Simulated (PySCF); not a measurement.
# Run report: C$_{3}$H$_{5}$NOSeSi, spin–spin coupling calculation

C$_{3}$H$_{5}$NOSeSi, computed with PBE0/6-311G** indirect spin-spin coupling, non-relativistic, gas phase (PySCF 2.14.0).

The geometry comes from this level: GFN2-xTB. Figures and captions count atoms from 1; the log counts them from 0 in places.

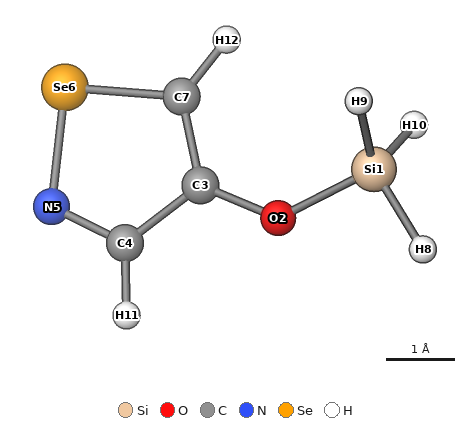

**Figure 1.** The input geometry (ball-and-stick view, seen at a tilt; atoms are numbered from 1 in the order of the input).

**Summary**

| quantity | value |
| --- | --- |
| outcome | converged |
| total energy | −2937.673930 hartree |
| HOMO | −6.65 eV |
| LUMO | −0.91 eV |
| dipole moment | 3.00 D |
| hardware | 1 CPU thread, shared host |
| wall time | 59 s |
| peak memory | 0.92 GiB |

**Notes**

Settings chosen away from the usual ones: PBE0/6-311G**. Spin–orbit coupling is left out, which matters for the heavy atoms.

**The input**
```
{"job": {"kind": "j", "xc": "PBE0", "basis": "6-311G**"}, "charge": 0, "multiplicity": 1}
Si    -2.107609    -0.521034    -0.034161
O     -0.761565     0.171422    -0.642815
C      0.496195     0.237907    -0.196033
C      1.512437     0.916318    -0.926793
N      2.713106     0.940688    -0.432709
Se     2.779605     0.071103     1.116033
C      0.984066    -0.301994     0.964876
H     -3.033017    -0.153485    -1.090317
H     -2.425557     0.056299     1.273116
H     -1.910368    -1.963866     0.117164
H      1.324902     1.406871    -1.868259
H      0.429004    -0.860915     1.693872
```

The first line tells a small driver script what to run in PySCF; the rest is the geometry in Å.

Launched with:
```bash
OMP_NUM_THREADS=1 python <driver script> task.json out
```

**What the program printed**
```
coarse grid: 51944 points
cycle   1  E = -2937.5636378430  dE = -1.538e+00  |g| = 1.824e+00  |ddm| = 3.272e+00
cycle   2  E = -2937.3967932625  dE =  1.668e-01  |g| = 1.376e+00  |ddm| = 1.516e+00
cycle   3  E = -2937.5519958980  dE = -1.552e-01  |g| = 7.830e-01  |ddm| = 1.553e+00
cycle   4  E = -2937.6613639375  dE = -1.094e-01  |g| = 2.294e-01  |ddm| = 7.023e-01
cycle   5  E = -2937.6727597936  dE = -1.140e-02  |g| = 6.861e-02  |ddm| = 2.163e-01
cycle   6  E = -2937.6737553418  dE = -9.955e-04  |g| = 2.525e-02  |ddm| = 6.716e-02
cycle   7  E = -2937.6738754443  dE = -1.201e-04  |g| = 1.054e-02  |ddm| = 2.731e-02
cycle   8  E = -2937.6738994774  dE = -2.403e-05  |g| = 1.174e-03  |ddm| = 7.385e-03
cycle   9  E = -2937.6738997105  dE = -2.331e-07  |g| = 5.364e-04  |ddm| = 1.382e-03
final grid: 107688 points
cycle  10  E = -2937.6739301816  dE =  5.704e-08  |g| = 7.898e-04  |ddm| = 1.512e-03
cycle  11  E = -2937.6739299228  dE =  2.588e-07  |g| = 1.308e-03  |ddm| = 1.827e-03
cycle  12  E = -2937.6739303298  dE = -4.070e-07  |g| = 1.490e-04  |ddm| = 1.175e-03
cycle  13  E = -2937.6739303349  dE = -5.147e-09  |g| = 2.235e-05  |ddm| = 1.287e-04
cycle  14  E = -2937.6739303350  dE = -1.105e-10  |g| = 6.164e-06  |ddm| = 2.256e-05
```

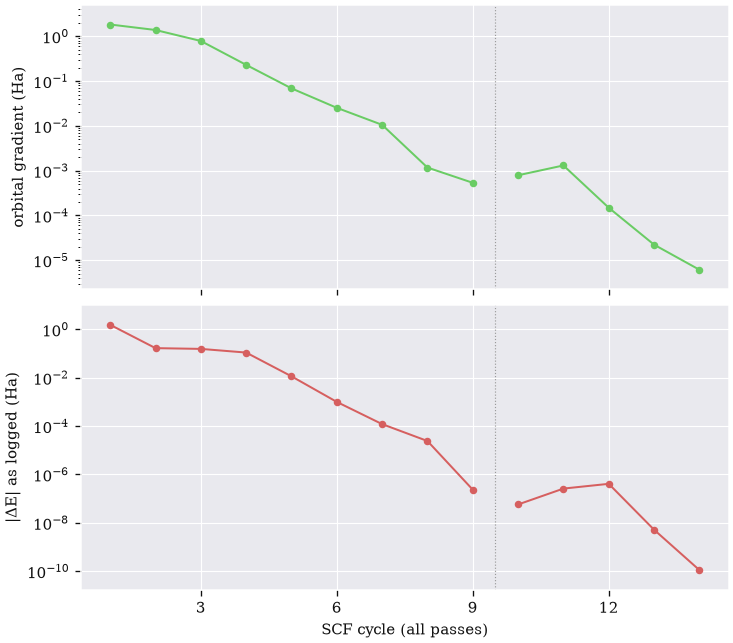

**Figure 2.** Convergence of the self-consistent field: orbital gradient and size of the energy change against the SCF cycle. The dotted line marks the change from a coarse to the final integration grid. The first 9 cycles use a coarse grid, the final grid takes over at cycle 10, and the field converges after 14 cycles in all.

```
converged SCF energy = -2937.6739303350

Indirect spin-spin couplings (Hz)
  i      j    bonds     total        FC       PSO       DSO        SD
  0 Si   1 O    1    -25.165   -20.397    -5.174     0.060     0.346
  0 Si   2 C    2      3.199     2.947     0.273     0.034    -0.055
  0 Si   3 C    3     -3.797    -3.482    -0.224     0.045    -0.136
  0 Si   4 N    4     -0.152    -0.218     0.064    -0.020     0.022
  0 Si   6 C    3     -3.301    -3.257     0.019    -0.031    -0.032
  0 Si   7 H    1   -211.266  -211.951     1.022    -0.266    -0.071
  0 Si   8 H    1   -183.940  -184.613     1.001    -0.275    -0.053
  0 Si   9 H    1   -183.900  -184.574     1.001    -0.275    -0.052
  0 Si  10 H    4      0.347     0.436    -0.209     0.183    -0.062
  1 O    2 C    1     17.011    14.384     2.832    -0.205         -
  1 O    3 C    2    -12.187   -12.719     0.564    -0.031         -
  1 O    4 N    3     -1.036    -0.836    -0.004    -0.011    -0.184
  1 O    6 C    2      3.676     2.145     1.553    -0.023         -
  1 O    7 H    2    -17.093   -17.121     0.028    -0.001         -
  1 O    8 H    2     -2.876    -3.001    -0.015     0.141         -
  1 O    9 H    2     -2.868    -2.993    -0.016     0.141         -
  1 O   10 H    3      0.586     0.592     0.089    -0.094         -
  1 O   11 H    3     -0.469    -0.674     0.231    -0.025         -
  2 C    3 C    1     70.147    74.229    -4.488     0.407         -
  2 C    4 N    2      5.031     4.394     0.020    -0.030     0.647
  2 C    6 C    1     82.213    88.781    -7.006     0.437         -
  2 C    7 H    3      6.077     6.253     0.222    -0.398         -
  2 C    8 H    3     -0.242    -0.179    -0.051    -0.012         -
  2 C    9 H    3     -0.244    -0.181    -0.050    -0.013         -
  2 C   10 H    2      8.509     9.014    -0.477    -0.027         -
  2 C   11 H    2      0.673     1.653    -0.938    -0.042         -
  3 C    4 N    1      2.589    -2.521     6.588    -0.141    -1.336
  3 C    6 C    2     14.590    14.922    -0.422     0.090         -
  3 C    7 H    4     -0.243    -0.207     0.107    -0.143         -
  3 C    8 H    4      0.269     0.295     0.141    -0.166         -
  3 C    9 H    4      0.270     0.295     0.141    -0.166         -
  3 C   10 H    1    168.388   167.278    -0.138     1.247         -
  3 C   11 H    3      7.673     7.913     0.211    -0.451         -
  4 N    6 C    2     -1.495    -2.182     1.925    -0.001    -1.238
  4 N   10 H    2    -15.332   -16.395     1.059     0.046    -0.042
  4 N   11 H    3      2.240     1.780     0.211     0.276    -0.027
  6 C    7 H    4     -0.554    -0.425     0.139    -0.267         -
  6 C    8 H    4      0.178     0.053    -0.125     0.251         -
  6 C    9 H    4      0.179     0.054    -0.125     0.251         -
  6 C   10 H    3      4.060     4.204     0.275    -0.419         -
  6 C   11 H    1    164.909   163.538    -0.125     1.495         -
  7 H    8 H    2      8.159     9.565     1.014    -2.420         -
  7 H    9 H    2      8.158     9.562     1.013    -2.416         -
  7 H   11 H    5     -0.583     0.045     0.650    -1.278         -
  8 H    9 H    2     11.358    12.455     0.803    -1.899         -
  8 H   10 H    5     -0.241    -0.011     0.655    -0.885         -
  8 H   11 H    5      0.504    -0.064    -0.903     1.470         -
  9 H   10 H    5     -0.242    -0.011     0.655    -0.885         -
  9 H   11 H    5      0.505    -0.062    -0.901     1.468         -
 10 H   11 H    4     -0.187     0.196     1.684    -2.068         -
```

Hardware used: one thread of Arm Neoverse V1. The machine was shared with other jobs.
